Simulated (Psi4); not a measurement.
**GaH2O2 (SMILES [OH][Ga][OH]): UMP3/def2-SVPD**

Aim: the vertical ionisation energy of GaH2O2 at UMP3/def2-SVPD, from 2 runs. 

The calculation is run with Psi4 1.11.

## Step 1: Starting point

GaH2O2 has 5 atoms, charge 0, and is taken as a doublet. SMILES: `[OH][Ga][OH]`. Geometry: relaxed at PBE0-D4/def2-TZVP. This is one conformer, not always the lowest.

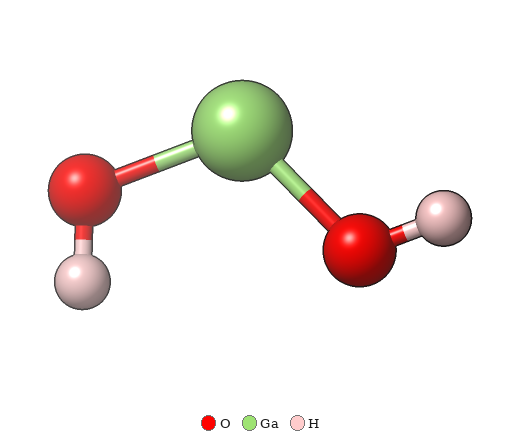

The structure, seen from a chosen angle (oxygen red, gallium green, hydrogen pink).

## Step 2: The energy at UMP3/def2-SVPD

The input, gah2o2_ase.py:

```python
import numpy as np
from ase.calculators.psi4 import Psi4
from ase import Atoms

mol = Atoms(['O', 'Ga', 'O', 'H', 'H'], positions=[
    [-0.370600, 0.021600, -1.274400],
    [-0.311700, -0.753800, 0.353600],
    [0.618200, 0.154900, 1.591100],
    [-0.867400, -0.464600, -1.936500],
    [0.981500, 0.968200, 1.224700],
])
calc = Psi4(atoms=mol, method='mp3', basis='def2-SVPD', memory='1600MB', num_threads=1, charge=0, multiplicity=2, label='calc', reference='uhf')
calc.psi4.set_options({'puream': True, 'e_convergence': 1e-09, 'd_convergence': 1e-08, 'scf_type': 'pk', 'num_frozen_docc': 11, 'maxiter': 100, 'mp_type': 'conv'})
mol.calc = calc

print(f'energy: {mol.get_potential_energy():.6f} eV')
```

Run with:

```sh
$ python gah2o2_ase.py
```

calc.dat:

```text
=> Loading Basis Set <=

    Name: DEF2-SVPD
    Role: ORBITAL
    Keyword: BASIS

         ---------------------------------------------------------
                                   SCF
                              UHF Reference
                        1 Threads,   1525 MiB Core
         ---------------------------------------------------------

  ==> Geometry <==

    Molecular point group: c1
    Full point group: C1

    Geometry (in Angstrom), charge = 0, multiplicity = 2:

       Center              X                  Y                   Z               Mass
    ------------   -----------------  -----------------  -----------------  -----------------
         O           -0.201469624960     0.494008013552    -1.553424663689    15.994914619570
         GA          -0.142569624960    -0.281391986448     0.074575336311    68.925573500000
         O            0.787330375040     0.627308013552     1.312075336311    15.994914619570
         H           -0.698269624960     0.007808013552    -2.215524663689     1.007825032230
         H            1.150630375040     1.440608013552     0.945675336311     1.007825032230

  Running in c1 symmetry.

  Rotational constants: A =      0.73279  B =      0.20838  C =      0.16224 [cm^-1]
  Rotational constants: A =  21968.43876  B =   6247.07589  C =   4863.93773 [MHz]
  Nuclear repulsion =  182.431292115847441

  Charge       = 0
  Multiplicity = 2
  Electrons    = 49
  Nalpha       = 25
  Nbeta        = 24

  ==> Algorithm <==

  SCF Algorithm Type is PK.
  DIIS enabled.
  MOM disabled.
  Fractional occupation disabled.
  Guess Type is SAD.
  Energy threshold   = 1.00e-09
  Density threshold  = 1.00e-08
  Integral threshold = 1.00e-12

  ==> Primary Basis <==

  Basis Set: DEF2-SVPD
    Blend: DEF2-SVPD
    Number of shells: 40
    Number of basis functions: 100
    Number of Cartesian functions: 108
    Spherical Harmonics?: true
    Max angular momentum: 2

  ==> Integral Setup <==

  Using in-core PK algorithm.
   Calculation information:
      Number of atoms:                   5
      Number of AO shells:              40
      Number of primitives:             74
      Number of atomic orbitals:       108
      Number of basis functions:       100

      Integral cutoff                 1.00e-12
      Number of threads:                 1

  Performing in-core PK
  Using 25507550 doubles for integral storage.
  We computed 324463 shell quartets total.
  Whereas there are 336610 unique shell quartets.

  ==> DiskJK: Disk-Based J/K Matrices <==

    J tasked:                  Yes
    K tasked:                  Yes
    wK tasked:                  No
    Memory [MiB]:             1144
    Schwarz Cutoff:          1E-12

  Minimum eigenvalue in the overlap matrix is 3.7477545984E-04.
  Reciprocal condition number of the overlap matrix is 5.8094186636E-05.
    Using symmetric orthogonalization.

  ==> Pre-Iterations <==

  SCF Guess: Superposition of Atomic Densities via on-the-fly atomic UHF (no occupation information).

   -------------------------
    Irrep   Nso     Nmo
   -------------------------
     A        100     100
   -------------------------
    Total     100     100
   -------------------------

  ==> Iterations <==

                        Total Energy        Delta E     RMS |[F,P]|

   @UHF iter SAD: -2068.85701746198993   -2.06886e+03   0.00000e+00
   @UHF iter   1: -2072.53968493403454   -3.68267e+00   2.24345e-02 ADIIS/DIIS
   @UHF iter   2: -2072.99899985494585   -4.59315e-01   2.16876e-02 ADIIS/DIIS
   @UHF iter   3: -2073.81157915102722   -8.12579e-01   1.15718e-03 ADIIS/DIIS
   @UHF iter   4: -2073.81761290219265   -6.03375e-03   3.44038e-04 ADIIS/DIIS
   @UHF iter   5: -2073.81837459767348   -7.61695e-04   1.28122e-04 ADIIS/DIIS
   @UHF iter   6: -2073.81862528346892   -2.50686e-04   5.41384e-05 DIIS
   @UHF iter   7: -2073.81869138759066   -6.61041e-05   2.79320e-05 DIIS
   @UHF iter   8: -2073.81871371627176   -2.23287e-05   1.12674e-05 DIIS
   @UHF iter   9: -2073.81871699836620   -3.28209e-06   4.47128e-06 DIIS
   @UHF iter  10: -2073.81871732062609   -3.22260e-07   2.68891e-06 DIIS
   @UHF iter  11: -2073.81871744063983   -1.20014e-07   1.13841e-06 DIIS
   @UHF iter  12: -2073.81871747182822   -3.11884e-08   3.35509e-07 DIIS
   @UHF iter  13: -2073.81871747414289   -2.31466e-09   1.14196e-07 DIIS
   @UHF iter  14: -2073.81871747439482   -2.51930e-10   5.12484e-08 DIIS
   @UHF iter  15: -2073.81871747444757   -5.27507e-11   2.13370e-08 DIIS
   @UHF iter  16: -2073.81871747445848   -1.09139e-11   9.82798e-09 DIIS
  Energy and wave function converged.

  ==> Post-Iterations <==

   @Spin Contamination Metric:   5.323746330E-03
   @S^2 Expected:                7.500000000E-01
   @S^2 Observed:                7.553237463E-01
   @S   Expected:                5.000000000E-01
   @S   Observed:                5.000000000E-01

    Orbital Energies [Eh]
    ---------------------

    Alpha Occupied:

       1A   -378.810683     2A    -48.176475     3A    -42.517637
       4A    -42.516101     5A    -42.514271     6A    -20.556293
       7A    -20.547942     8A     -6.423051     9A     -4.519443
      10A     -4.516863    11A     -4.512054    12A     -1.313466
      13A     -1.306745    14A     -1.227679    15A     -1.226913
      16A     -1.225694    17A     -1.212388    18A     -1.199805
      19A     -0.685478    20A     -0.655888    21A     -0.562166
      22A     -0.519506    23A     -0.507754    24A     -0.484040
      25A     -0.352383

    Alpha Virtual:

      26A      0.052205    27A      0.062820    28A      0.089826
      29A      0.106278    30A      0.130622    31A      0.139403
      32A      0.157854    33A      0.160464    34A      0.165263
      35A      0.213807    36A      0.224838    37A      0.225384
      38A      0.250359    39A      0.262232    40A      0.282454
      41A      0.313275    42A      0.338964    43A      0.368606
      44A      0.377155    45A      0.400809    46A      0.407514
      47A      0.440044    48A      0.444571    49A      0.460232
      50A      0.472332    51A      0.497318    52A      0.524587
      53A      0.572079    54A      0.574626    55A      0.574828
      56A      0.605578    57A      0.658296    58A      0.701428
      59A      0.732728    60A      0.749947    61A      0.776547
      62A      0.794977    63A      0.840889    64A      0.860529
      65A      0.869122    66A      0.895445    67A      0.949006
      68A      0.982378    69A      1.029801    70A      1.276423
      71A      1.341213    72A      1.518921    73A      1.526514
      74A      1.644328    75A      1.733094    76A      1.880988
      77A      1.931917    78A      1.990125    79A      2.023440
      80A      2.052697    81A      2.071444    82A      2.188350
      83A      2.211900    84A      2.439039    85A      2.468182
      86A      2.511983    87A      2.524012    88A      2.576111
      89A      2.701170    90A      2.712981    91A      3.206834
      92A      3.222525    93A      3.310976    94A      3.379470
      95A      3.414182    96A      3.422693    97A      3.476312
      98A      3.591436    99A      4.294655   100A      4.307268

    Beta Occupied:

       1A   -378.808206     2A    -48.174518     3A    -42.517667
       4A    -42.514605     5A    -42.513437     6A    -20.550060
       7A    -20.543968     8A     -6.416423     9A     -4.516601
      10A     -4.512479    11A     -4.509931    12A     -1.298244
      13A     -1.297358    14A     -1.226420    15A     -1.225075
      16A     -1.222484    17A     -1.206679    18A     -1.196174
      19A     -0.670054    20A     -0.641418    21A     -0.529685
      22A     -0.503528    23A     -0.493621    24A     -0.481947

    Beta Virtual:

      25A     -0.000131    26A      0.092636    27A      0.092913
      28A      0.103231    29A      0.119487    30A      0.134605
      31A      0.141284    32A      0.161349    33A      0.164152
      34A      0.168537    35A      0.221218    36A      0.228684
      37A      0.230634    38A      0.259642    39A      0.282589
      40A      0.283270    41A      0.323880    42A      0.343223
      43A      0.371050    44A      0.401092    45A      0.403776
      46A      0.418563    47A      0.448237    48A      0.449098
      49A      0.472837    50A      0.483193    51A      0.503057
      52A      0.532806    53A      0.576879    54A      0.591177
      55A      0.597923    56A      0.613376    57A      0.670989
      58A      0.719413    59A      0.741302    60A      0.760499
      61A      0.776549    62A      0.804541    63A      0.847978
      64A      0.866985    65A      0.886749    66A      0.907000
      67A      0.958904    68A      0.999062    69A      1.044445
      70A      1.278686    71A      1.344188    72A      1.521162
      73A      1.530419    74A      1.648850    75A      1.738703
      76A      1.889933    77A      1.941752    78A      1.995360
      79A      2.024085    80A      2.053027    81A      2.079767
      82A      2.194130    83A      2.218802    84A      2.454324
      85A      2.475084    86A      2.526001    87A      2.531708
      88A      2.583702    89A      2.704898    90A      2.716613
      91A      3.219265    92A      3.228369    93A      3.321580
      94A      3.385194    95A      3.416497    96A      3.425126
      97A      3.486222    98A      3.600576    99A      4.299052
     100A      4.310723

    Final Occupation by Irrep:
              A
    DOCC [    24 ]
    SOCC [     1 ]
    NA   [    25 ]
    NB   [    24 ]

  @UHF Final Energy: -2073.81871747445848

   => Energetics <=

    Nuclear Repulsion Energy =            182.4312921158474410
    One-Electron Energy =               -3256.8387227964640260
    Two-Electron Energy =                1000.5887132061578768
    Total Energy =                      -2073.8187174744584809

  UHF NO Occupations:
  HONO-2 :   23  A 1.9995652
  HONO-1 :   24  A 1.9982984
  HONO-0 :   25  A 1.0000000
  LUNO+0 :   26  A 0.0017016
  LUNO+1 :   27  A 0.0004348
  LUNO+2 :   28  A 0.0003334
  LUNO+3 :   29  A 0.0000772

Computation Completed

Properties will be evaluated at   0.000000,   0.000000,   0.000000 [a0]

Properties computed using the SCF density matrix

 Multipole Moments:

 ------------------------------------------------------------------------------------
     Multipole            Electronic (a.u.)      Nuclear  (a.u.)        Total (a.u.)
 ------------------------------------------------------------------------------------

 L = 1.  Multiply by 2.5417464519 to convert [e a0] to [Debye]
 Dipole X            :         -1.8251707            1.3598250           -0.4653458
 Dipole Y            :         -3.7437328            3.2045837           -0.5391491
 Dipole Z            :          1.2178289           -1.6796047           -0.4617758
 Magnitude           :                                                    0.8488023

 ------------------------------------------------------------------------------------

	total time  =          4 seconds =       0.07 minutes
 MINTS: Wrapper to libmints.

   Calculation information:
      Number of threads:                 1
      Number of atoms:                   5
      Number of AO shells:              40
      Number of SO shells:              40
      Number of primitives:             74
      Number of atomic orbitals:       108
      Number of basis functions:       100

      Number of irreps:                  1
      Integral cutoff                 1.00e-12
      Number of functions per irrep: [ 100 ]

 OEINTS: Overlap, kinetic, potential, dipole, and quadrupole integrals
         stored in file 35.

      Computing two-electron integrals...done
      Computed 12128576 non-zero two-electron integrals.
        Stored in file 33.

  Module OCC Options:
  ----------------------------------------------------------------------------
  ACTIVE                        => (empty)
  BASIS_RELATIVISTIC            => (empty)
  BENCH                         => (empty)
  CACHELEVEL                    => (empty)
  CCL_ENERGY                    => (empty)
  CC_MAXITER                    => (empty)
  CC_TYPE                       => (empty)
  CEPA_OS_SCALE                 => (empty)
  CEPA_SOS_SCALE                => (empty)
  CEPA_SS_SCALE                 => (empty)
  CEPA_TYPE                     => (empty)
  CI_TYPE                       => (empty)
  CUBEPROP_BASIS_FUNCTIONS      => (empty)
  CUBEPROP_FILEPATH             => (empty)
  CUBEPROP_ISOCONTOUR_THRESHOLD => (empty)
  CUBEPROP_ORBITALS             => (empty)
  CUBEPROP_TASKS                => (empty)
  CUBIC_BASIS_TOLERANCE         => (empty)
  CUBIC_BLOCK_MAX_POINTS        => (empty)
  CUBIC_GRID_OVERAGE            => (empty)
  CUBIC_GRID_SPACING            => (empty)
  CUTOFF                        => (empty)
  DDX                           => (empty)
  DEBUG                         => (empty)
  DERTYPE                       => (empty)
  DF_BASIS_CC                   => (empty)
  DIE_IF_NOT_CONVERGED          => (empty)
  DIIS_MAX_VECS                 => (empty)
  DIIS_MIN_VECS                 => (empty)
  DKH_ORDER                     => (empty)
  DOCC                          => (empty)
  DO_DIIS                       => (empty)
  DO_LEVEL_SHIFT                => (empty)
  DO_SCS                        => (empty)
  DO_SOS                        => (empty)
  E3_SCALE                      => (empty)
  EA_POLES                      => (empty)
  EKT_EA                        => (empty)
  EKT_IP                        => (empty)
  EP_EA_POLES                   => (empty)
  EP_IP_POLES                   => (empty)
  EP_MAXITER                    => (empty)
  EXTERNAL_POTENTIAL_SYMMETRY   => (empty)
  E_CONVERGENCE                 => 1e-09           !
  FREEZE_CORE                   => (empty)
  FREEZE_CORE_POLICY            => (empty)
  FROZEN_DOCC                   => (empty)
  FROZEN_UOCC                   => (empty)
  INTEGRAL_PACKAGE              => (empty)
  IP_POLES                      => (empty)
  LEVEL_SHIFT                   => (empty)
  LITERAL_CFOUR                 => (empty)
  LS_THC_BASIS_TOLERANCE        => (empty)
  LS_THC_DF                     => (empty)
  LS_THC_PRUNING_SCHEME         => (empty)
  LS_THC_RADIAL_POINTS          => (empty)
  LS_THC_SPHERICAL_POINTS       => (empty)
  LS_THC_S_EPSILON              => (empty)
  LS_THC_WEIGHTS_TOLERANCE      => (empty)
  MAT_NUM_COLUMN_PRINT          => (empty)
  MAX_MOGRAD_CONVERGENCE        => (empty)
  MAX_RADIAL_MOMENT             => (empty)
  MBIS_D_CONVERGENCE            => (empty)
  MBIS_MAXITER                  => (empty)
  MBIS_PRUNING_SCHEME           => (empty)
  MBIS_RADIAL_POINTS            => (empty)
  MBIS_SPHERICAL_POINTS         => (empty)
  MOGRAD_DAMPING                => (empty)
  MOLDEN_WITH_VIRTUAL           => (empty)
  MO_MAXITER                    => (empty)
  MO_READ                       => (empty)
  MO_STEP_MAX                   => (empty)
  MO_WRITE                      => (empty)
  MP2_OS_SCALE                  => (empty)
  MP2_SOS_SCALE                 => (empty)
  MP2_SOS_SCALE2                => (empty)
  MP2_SS_SCALE                  => (empty)
  MP2_TYPE                      => (empty)
  MP_TYPE                       => CONV            !
  NAT_ORBS                      => (empty)
  NUM_FROZEN_DOCC               => 11              !
  NUM_FROZEN_UOCC               => (empty)
  NUM_GPUS                      => (empty)
  OCC_ORBS_PRINT                => (empty)
  OEPROP                        => (empty)
  OPT_METHOD                    => (empty)
  ORBITAL_OPTIMIZER_PACKAGE     => (empty)
  ORB_OPT                       => FALSE           !
  ORB_RESP_SOLVER               => (empty)
  ORTH_TYPE                     => (empty)
  OS_SCALE                      => (empty)
  PARENT_SYMMETRY               => (empty)
  PCG_BETA_TYPE                 => (empty)
  PCG_CONVERGENCE               => (empty)
  PCG_MAXITER                   => (empty)
  PCM                           => (empty)
  PE                            => (empty)
  PRINT                         => (empty)
  PRINT_NOONS                   => (empty)
  PROPERTIES                    => (empty)
  PROPERTIES_ORIGIN             => (empty)
  PUREAM                        => TRUE            !
  QC_MODULE                     => (empty)
  RAS1                          => (empty)
  RAS2                          => (empty)
  RAS3                          => (empty)
  RAS4                          => (empty)
  RELATIVISTIC                  => (empty)
  RELAXED                       => (empty)
  REMP_A                        => (empty)
  RESTRICTED_DOCC               => (empty)
  RESTRICTED_UOCC               => (empty)
  RMS_MOGRAD_CONVERGENCE        => (empty)
  R_CONVERGENCE                 => (empty)
  SCF_TYPE                      => PK              !
  SCREENING                     => (empty)
  SCS_TYPE                      => (empty)
  SOCC                          => (empty)
  SOS_TYPE                      => (empty)
  SPIN_SCALE_TYPE               => NONE            !
  SS_SCALE                      => (empty)
  SYMMETRIZE                    => (empty)
  TPDM_ABCD_TYPE                => (empty)
  WFN                           => (empty)
  WFN_TYPE                      => OMP3            !
  WRITER_FILE_LABEL             => (empty)
  ZORA_BASIS_TOLERANCE          => (empty)
  ZORA_NR_DEBUG                 => (empty)
  ZORA_PRUNING_SCHEME           => (empty)
  ZORA_RADIAL_POINTS            => (empty)
  ZORA_SPHERICAL_POINTS         => (empty)

 ==============================================================================
 ==============================================================================
 ==============================================================================

                             MP3

 ==============================================================================
 ==============================================================================
 ==============================================================================

	MO spaces per irreps...

	IRREP   FC   AOCC  BOCC  AVIR    BVIR  FV
	==========================================
	   A    11    14    13    75     76     0
	==========================================

	Computing MP2 energy using SCF MOs (Canonical MP2)...
	==============================================================================
	Nuclear Repulsion Energy (a.u.)    :   182.43129211584744
	SCF Energy (a.u.)                  : -2073.81871747445848
	REF Energy (a.u.)                  : -2073.81871747445848
	Alpha-Alpha Contribution (a.u.)    :    -0.09049914840463
	Alpha-Beta Contribution (a.u.)     :    -0.42486699287992
	Beta-Beta Contribution (a.u.)      :    -0.08696530481672
	Scaled_SS Correlation Energy (a.u.):    -0.05915481774045
	Scaled_OS Correlation Energy (a.u.):    -0.50984039145590
	SCS-MP2 Total Energy (a.u.)        : -2074.38771268365463
	SOS-MP2 Total Energy (a.u.)        : -2074.37104456520228
	SCSN-MP2 Total Energy (a.u.)       : -2074.13105491212809
	SCS-MP2-VDW Total Energy (a.u.)    : -2074.45127945195554
	SOS-PI-MP2 Total Energy (a.u.)     : -2074.41353126449030
	MP2 Correlation Energy (a.u.)      :    -0.60233144610126
	MP2 Total Energy (a.u.)            : -2074.42104892055977
	==============================================================================

	Computing MP3 energy using SCF MOs (Canonical MP3)...
	==============================================================================
	Nuclear Repulsion Energy (a.u.)    :   182.43129211584744
	SCF Energy (a.u.)                  : -2073.81871747445848
	REF Energy (a.u.)                  : -2073.81871747445848
	Alpha-Alpha Contribution (a.u.)    :    -0.07856478048920
	Alpha-Beta Contribution (a.u.)     :    -0.42533047424844
	Beta-Beta Contribution (a.u.)      :    -0.07484511720211
	MP2.5 Correlation Energy (a.u.)    :    -0.59053590902045
	MP2.5 Total Energy (a.u.)          : -2074.40925338347915
	SCS-MP3 Total Energy (a.u.)        : -2074.38181491511432
	3rd Order Energy (a.u.)            :     0.02359107416169
	MP3 Correlation Energy (a.u.)      :    -0.57874037193975
	MP3 Total Energy (a.u.)            : -2074.39745784639808
	==============================================================================

	total time  =         21 seconds =       0.35 minutes
```

On the terminal:

```text
energy: -56447.229993 eV
```

Run time: 30 s. Hardware: 1 thread of Intel Xeon Platinum 8175M at 2.50GHz (Skylake/Cascade Lake), shared host; peak memory 0.8 GiB.

(Part 1 of 2 ends here.)
